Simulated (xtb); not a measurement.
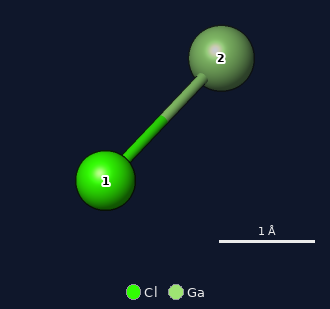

Figure 1. The structure (ball-and-stick view, seen at an oblique angle; atoms are numbered from 1 in the order of the input). Sticks mark near contacts. Bond lengths as drawn: Cl–Ga 2.17 Å.

**GaCl: frequency calculation**

System: GaCl, SMILES [Cl][Ga].
Method: GFN2-xTB (xtb 6.7.1 later snapshot).

The geometry was optimised with GFN2-xTB.

### Input file (geom.xyz)
```
2

Cl     0.000000     0.000000    -0.000309
Ga     0.000000     0.000000     2.168909
```

Launch command:
```bash
xtb geom.xyz --uhf 0 --ptb --hess --raman | tee out.txt
```

### Output
```
* xtb version 6.7.1
   ID    Z sym.   atoms
    1   17 Cl     1
    2   31 Ga     2

           -------------------------------------------------
          |                Calculation Setup                |
           -------------------------------------------------

          program call               : xtb geom.xyz --uhf 0 --ptb --hess --raman
          coordinate file            : geom.xyz
          omp threads                :                     1

           -------------------------------------------------
          |                 G F N 2 - x T B                 |
           -------------------------------------------------

      * Hamiltonian:
        H0-scaling (s, p, d)           1.850000    2.230000    2.230000
        zeta-weighting                 0.500000
      * Dispersion:
        s8                             2.700000
        a1                             0.520000
        a2                             5.000000
        s9                             5.000000
      * Repulsion:
        kExp                           1.500000    1.000000
        rExp                           1.000000
      * Coulomb:
        alpha                          2.000000
        third order                    shell-resolved
        anisotropic                    true
        a3                             3.000000
        a5                             4.000000
        cn-shift                       1.200000
        cn-exp                         4.000000
        max-rad                        5.000000

          ...................................................
          :                      SETUP                      :
          :.................................................:
          :  # basis functions                  20          :
          :  # atomic orbitals                  18          :
          :  # shells                            6          :
          :  # electrons                        10          :
          :  max. iterations                   250          :
          :  Hamiltonian                  GFN2-xTB          :
          :  restarted?                      false          :
          :  GBSA solvation                  false          :
          :  PC potential                    false          :
          :  electronic temp.          300.0000000     K    :
          :  accuracy                    1.0000000          :
          :  -> integral cutoff          0.2500000E+02      :
          :  -> integral neglect         0.1000000E-07      :
          :  -> SCF convergence          0.1000000E-05 Eh   :
          :  -> wf. convergence          0.1000000E-03 e    :
          :  Broyden damping             0.4000000          :
          :  net charge                          0          :
          :  unpaired electrons                  0          :
          ...................................................

 iter      E             dE          RMSdq      gap      omega  full diag
   1     -5.8328530 -0.583285E+01  0.226E+01    6.08       0.0  T
   2     -5.8349382 -0.208518E-02  0.163E+01    5.77       1.0  T
   3     -5.8334372  0.150096E-02  0.251E+00    4.86       1.0  T
   4     -5.8353437 -0.190650E-02  0.565E+00    5.62       1.0  T
   5     -5.8357767 -0.432999E-03  0.769E-01    5.35       1.0  T
   6     -5.8357888 -0.121249E-04  0.329E-01    5.37       1.0  T
   7     -5.8357920 -0.317034E-05  0.136E-01    5.41       1.0  T
   8     -5.8357923 -0.322584E-06  0.107E-01    5.40       1.0  T
   9     -5.8357928 -0.450535E-06  0.837E-03    5.40       8.4  T
  10     -5.8357928 -0.477953E-08  0.347E-03    5.40      20.4  T
  11     -5.8357928 -0.879754E-09  0.123E-04    5.40     575.7  T
  12     -5.8357928 -0.149036E-11  0.422E-05    5.40    1675.0  T

   *** convergence criteria satisfied after 12 iterations ***

         #    Occupation            Energy/Eh            Energy/eV
      -------------------------------------------------------------
         1        2.0000           -1.0235191             -27.8514
         2        2.0000           -0.4986225             -13.5682
         3        2.0000           -0.4126977             -11.2301
         4        2.0000           -0.4126977             -11.2301
         5        2.0000           -0.3863890             -10.5142 (HOMO)
         6                         -0.1880794              -5.1179 (LUMO)
         7                         -0.1880794              -5.1179
         8                         -0.1009720              -2.7476
         9                         -0.0416423              -1.1331
        10                         -0.0416423              -1.1331
       ...                                ...                  ...
        18                          0.8749815              23.8095
      -------------------------------------------------------------
                  HL-Gap            0.1983096 Eh            5.3963 eV
             Fermi-level           -0.2872342 Eh           -7.8160 eV

 SCC (total)                   0 d,  0 h,  0 min,  0.003 sec
 SCC setup                      ...        0 min,  0.000 sec (  3.179%)
 Dispersion                     ...        0 min,  0.000 sec (  0.702%)
 classical contributions        ...        0 min,  0.000 sec (  0.209%)
 integral evaluation            ...        0 min,  0.000 sec ( 13.724%)
 iterations                     ...        0 min,  0.002 sec ( 64.523%)
 molecular gradient             ...        0 min,  0.000 sec ( 15.039%)
 printout                       ...        0 min,  0.000 sec (  2.159%)

         :::::::::::::::::::::::::::::::::::::::::::::::::::::
         ::                     SUMMARY                     ::
         :::::::::::::::::::::::::::::::::::::::::::::::::::::
         :: total energy              -5.833687406305 Eh    ::
         :: gradient norm              0.000000441024 Eh/a0 ::
         :: HOMO-LUMO gap              5.396278429749 eV    ::
         ::.................................................::
         :: SCC energy                -5.835792772575 Eh    ::
         :: -> isotropic ES            0.012850501144 Eh    ::
         :: -> anisotropic ES          0.003360159118 Eh    ::
         :: -> anisotropic XC         -0.000523078305 Eh    ::
         :: -> dispersion             -0.000807727193 Eh    ::
         :: repulsion energy           0.002105366271 Eh    ::
         :: add. restraining           0.000000000000 Eh    ::
         :: total charge              -0.000000000000 e     ::
         :::::::::::::::::::::::::::::::::::::::::::::::::::::

           -------------------------------------------------
          |                Numerical Hessian                |
           -------------------------------------------------
step length          :   0.00500
SCC accuracy         :   0.30000
Hessian scale factor :   1.00000
frozen atoms in %    :   0.00000    0
RMS gradient         :   0.00000
Hessian matrix computed using GFN2-xTB.

           -------------------------------------------------
          |                      P T B                      |
           -------------------------------------------------

                              @@@ @

Calculating vibrational intensities using PTB ...
... done.

writing file <hessian>, containing the non-mass-weighted Hessian matrix in atomic units (Eₕ/Bohr²).

 vibrational frequencies (cm⁻¹)
eigval :        0.00     0.00     0.00     0.00     0.00   317.03
           -------------------------------------------------
          |                Property Printout                |
           -------------------------------------------------

    * Orbital Energies and Occupations

         #    Occupation            Energy/Eh            Energy/eV
      -------------------------------------------------------------
         1        2.0000           -1.0235192             -27.8514
         2        2.0000           -0.4986225             -13.5682
         3        2.0000           -0.4126978             -11.2301
         4        2.0000           -0.4126978             -11.2301
         5        2.0000           -0.3863890             -10.5142 (HOMO)
         6                         -0.1880793              -5.1179 (LUMO)
         7                         -0.1880793              -5.1179
         8                         -0.1009720              -2.7476
         9                         -0.0416423              -1.1331
        10                         -0.0416423              -1.1331
        11                          0.0420406               1.1440
        12                          0.0420406               1.1440
        13                          0.0611777               1.6647
        14                          0.0611777               1.6647
        15                          0.0661972               1.8013
        16                          0.0772304               2.1015
       ...                                ...                  ...
        18                          0.8749816              23.8095
      -------------------------------------------------------------
                  HL-Gap            0.1983097 Eh            5.3963 eV
             Fermi-level           -0.2872342 Eh           -7.8160 eV

     #   Z          covCN         q      C6AA      α(0)
     1  17          0.789    -0.307   108.862    15.961
     2  31          0.789     0.307   322.225    45.918

 Mol. C6AA /au·bohr⁶  :        766.147574
 Mol. C8AA /au·bohr⁸  :      63713.374200
 Mol. α(0) /au        :         61.878884

Wiberg/Mayer (AO) data.
largest (>0.10) Wiberg bond orders for each atom

 ---------------------------------------------------------------------------
     #   Z sym  total        # sym  WBO       # sym  WBO       # sym  WBO
 ---------------------------------------------------------------------------
     1  17      1.254 --     2      1.254
     2  31      1.254 --     1      1.254
 ---------------------------------------------------------------------------

Topologies differ in total number of bonds
Writing topology from bond orders to xtbtopo.mol

molecular dipole:
                 x           y           z       tot (Debye)
 q only:        0.000       0.000       1.260
   full:        0.000       0.000       1.440       3.661
molecular quadrupole (traceless):
                xx          xy          yy          xz          yz          zz
 q only:       -2.582       0.000      -2.582       0.000       0.000       5.163
  q+dip:       -3.198       0.000      -3.198       0.000       0.000       6.396
Molecule has the following symmetry elements: (Cinf) (sigma)
It seems to be the Cinfv point group
   full:       -1.610       0.000      -1.610       0.000       0.000       3.220

           -------------------------------------------------
          |               Frequency Printout                |
           -------------------------------------------------
 vibrational frequencies (cm⁻¹)
eigval :        0.00     0.00     0.00     0.00     0.00   317.03
 reduced masses (amu)
    1:     52.59    2:     52.59    3:     52.59    4:     42.49    5:     42.49    6:     42.49
 IR intensities (km·mol⁻¹)
    1:      0.00    2:      0.00    3:      0.00    4:      2.50    5:      2.50    6:    108.82
 Raman intensities (Ä⁴*amu⁻¹)
    1:      0.00    2:      0.00    3:      0.00    4:      0.20    5:      0.20    6:      1.28
 output can be read by thermo (or use thermo option).
 writing <g98.out> molden fake output.
 recommended (thermochemical) frequency scaling factor: 1.0
           -------------------------------------------------
          |             Thermodynamic Functions             |
           -------------------------------------------------

cin symmetry found (for desy threshold:  0.10E+00) used in thermo

          ...................................................
          :                      SETUP                      :
          :.................................................:
          :  # frequencies                           1      :
          :  # imaginary freq.                       0      :
          :  linear?                              true      :
          :  only rotor calc.                    false      :
          :  symmetry                              cin      :
          :  rotational number                       1      :
          :  scaling factor                  1.0000000      :
          :  rotor cutoff                   50.0000000 cm⁻¹ :
          :  imag. cutoff                  -20.0000000 cm⁻¹ :
          :.................................................:

    mode    ω/cm⁻¹     T·S(HO)/kcal·mol⁻¹    T·S(FR)/kcal·mol⁻¹   T·S(vib)
   ------------------------------------------------------------------------
   ------------------------------------------------------------------------

   temp. (K)  partition function   enthalpy   heat capacity  entropy
                                   cal/mol     cal/K/mol   cal/K/mol   J/K/mol
 298.15  VIB   1.28                  250.555      1.641      1.326
         ROT  0.136E+04              592.485      1.987     16.325
         INT  0.174E+04              843.040      3.628     17.650
         TR   0.330E+26             1481.212      4.968     39.868
         TOT                        2324.2525     8.5959    57.5186   240.6577

       T/K    H(0)-H(T)+PV         H(T)/Eh          T*S/Eh         G(T)/Eh
   ------------------------------------------------------------------------
    298.15    0.370393E-02    0.442619E-02    0.273289E-01   -0.229027E-01
   ------------------------------------------------------------------------

         :::::::::::::::::::::::::::::::::::::::::::::::::::::
         ::                  THERMODYNAMIC                  ::
         :::::::::::::::::::::::::::::::::::::::::::::::::::::
         :: total free energy          -5.856590144290 Eh   ::
         ::.................................................::
         :: total energy               -5.833687406305 Eh   ::
         :: zero point energy           0.000722258120 Eh   ::
         :: G(RRHO) w/o ZPVE           -0.023624996105 Eh   ::
         :: G(RRHO) contrib.           -0.022902737986 Eh   ::
         :::::::::::::::::::::::::::::::::::::::::::::::::::::

           -------------------------------------------------
          | TOTAL ENERGY               -5.833687406305 Eh   |
          | TOTAL ENTHALPY             -5.829261216054 Eh   |
          | TOTAL FREE ENERGY          -5.856590144290 Eh   |
          | GRADIENT NORM               0.000000365352 Eh/α |
          | HOMO-LUMO GAP               5.396280814829 eV   |
           -------------------------------------------------

------------------------------------------------------------------------
------------------------------------------------------------------------
 total:
 *  cpu-time:     0 d,  0 h,  0 min,  0.087 sec
 * ratio c/w:     0.983 speedup
 SCF:
 *  cpu-time:     0 d,  0 h,  0 min,  0.003 sec
 * ratio c/w:     0.982 speedup
 analytical hessian:
 *  cpu-time:     0 d,  0 h,  0 min,  0.073 sec
 * ratio c/w:     0.983 speedup
```

### File vibspectrum
```
$vibrational spectrum
#  mode     symmetry     wave number   IR intensity   Raman activity   Raman scatt. cross-section   selection rules
#                           (cm⁻¹)      (km*mol⁻¹)      (Å⁴*amu⁻¹)             (Å²*sr⁻¹)              IR     RAMAN
     1                       0.00         0.00000         0.00000             0.00000E+00              -       -
     2                       0.00         0.00000         0.00000             0.00000E+00              -       -
     3                       0.00         0.00000         0.00000             0.00000E+00              -       -
     4                       0.00         0.00000         0.00000             0.00000E+00              -       -
     5                       0.00         0.00000         0.00000             0.00000E+00              -       -
     6        a            317.03       108.82328         1.27652             0.40085E-14             YES     YES
$end
```

### Standard error
```
normal termination of xtb
```

### Results in brief

| quantity | value |
| --- | --- |
| outcome | converged |
| electrons treated | 10 |
| total energy | −5.833687 hartree |
| dispersion energy | −0.000808 hartree |
| basis functions | 20 |
| HOMO | −10.51 eV |
| LUMO | −5.12 eV |
| zero-point energy | 0.000722 hartree |
| dipole moment | 3.66 D |
| wavenumbers, lowest and highest | 317 cm⁻¹ |
| hardware | 1 thread of Arm Neoverse N1, 54 GiB of memory available, shared host |
| peak memory | 0.072 GiB |
